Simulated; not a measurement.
System: Co(0001).

The structure is that after relaxation.

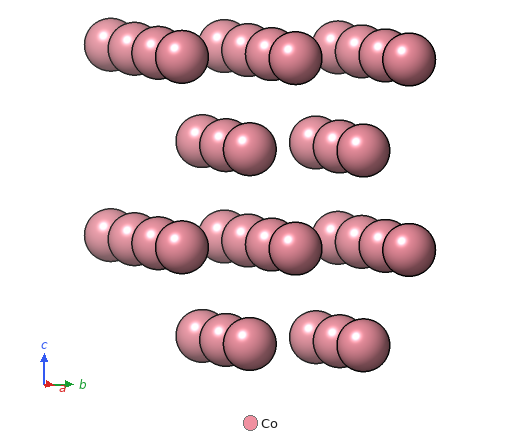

The structure (cobalt pink). 3×2×1 cells are drawn. Some periodic images of atoms are drawn too.

The cell holds 4 atoms: 4 Co. Its edges and angles: a = 2.510 Å, b = 2.510 Å, c = 24.107 Å, α = 90.0°, β = 90.0°, γ = 60.0°. Vacuum lies along c.

```
Co
1.0
     2.51000    0.00000    0.00000
     1.25500    2.17372    0.00000
     0.00000    0.00000   24.10683
Co
4
Cartesian
  2.5100 1.4491 9.0000
  0.0000 0.0000 11.0356
  2.5100 1.4491 13.0810
  0.0000 0.0000 15.0264
```

Computed with an electronic-structure code: plane-wave DFT, PBE, built-in PAW. Settings: cutoff 420 eV, 12×12×1 k-mesh, smearing width 0.1 eV, collinear spin, metal Co, face 0001, adsorbate P, site fcc, 4 layers, coverage 0, PAW set soft 2, starting moments 1.7 1.7 1.7 1.7 μB. The run is spin-polarised. Values taken over the cell's volume include its vacuum.

Running mean over 2.03561 Å of the planar mean; the ramp of the sawtooth is left out.

Question: What does the calculation give for the electron's electrostatic potential energy less the Fermi level against z?

In the vacuum the potential turns flat, and its height over the Fermi level, 4.99 eV, is the work function of the face beside that plateau.

Electron's electrostatic potential energy less the Fermi level against z:

| z (Å) | electron's electrostatic potential energy less the Fermi level (eV) |
| --- | --- |
| 4 | 4.99 |
| 6 | 4.92 |
| 8 | -3.46 |
| 10 | -10.5 |
| 12 | -10.5 |
| 14 | -11.5 |
| 16 | -3.80 |
| 18 | 4.86 |
| 20 | 4.93 |

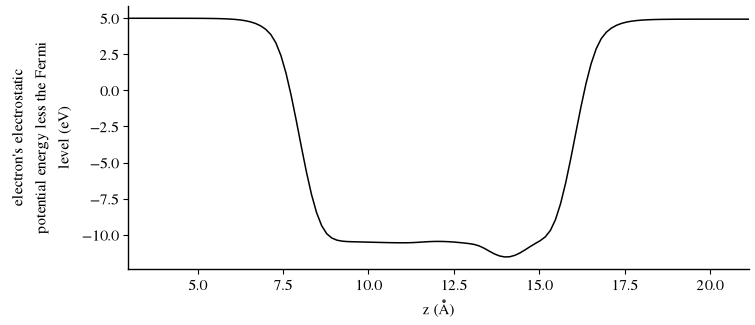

Electron's electrostatic potential energy less the Fermi level, plotted against z.

Wall times in the study that this comes from, which may hold more runs than are used here (PBE, spin-polarised, cutoff 420 eV), all on 4 threads of Arm Neoverse V1, shared host:

| run | formula | atoms | k-mesh | wall time |
| --- | --- | --- | --- | --- |
| relaxation of atoms | Co | 4 | 12×12×1 | 36 s |
| relaxation of atoms | Co36P | 37 | 4×4×1 | 27 min |
| relaxation of atoms and DOS | Co16P | 17 | 6×6×1 | 7.1 min |
| relaxation of atoms and DOS | Co8P | 18 | 6×6×1 | 16 min |
| relaxation of atoms | Co4P | 5 | 12×12×1 | 63 s |

[Logs are printed without paths, hosts, clocks, repeated set-up lines and the standing remarks that a program may print on its own settings, such as how far it seeks lower states.]

[Hosts, paths, dates, database ids (printed as entryN), source tags and the programs' standing remarks are cut or masked in the printed files.]

[Maps of the electrostatic potential energy from the program leave out the sawtooth potential of an applied field or a dipole correction, so their vacuum need not be flat; planar profiles and work functions include it.]
